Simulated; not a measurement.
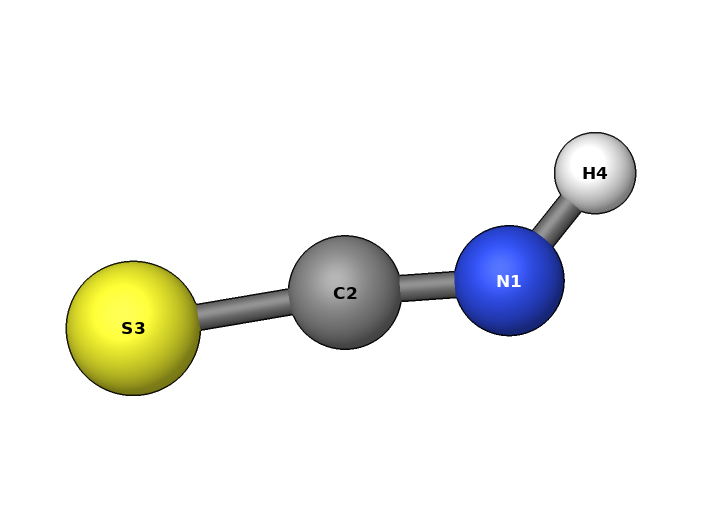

The questions are on Mulliken charges. The geometry was computed by an optimisation with PBE0-D4/def2-TZVP. No frequency run is at hand to confirm it as a minimum. Level of theory: RKS PBE0-D4/def2-TZVP.

Give the Mulliken charges atom by atom.

| atom | value (e) |
| --- | --- |
| N1 | −0.27 |
| C2 | 0.13 |
| S3 | −0.15 |
| H4 | 0.29 |

Mulliken values depend strongly on the basis set and can even reverse the polarity of a bond.

Cost: a run of the PBE0-D4/def2-TZVP calculation behind this (4 atoms in its input) took 12 s of wall time on 2 threads of Intel Xeon Platinum 8259CL. The host was shared with other jobs. The program was a development build.
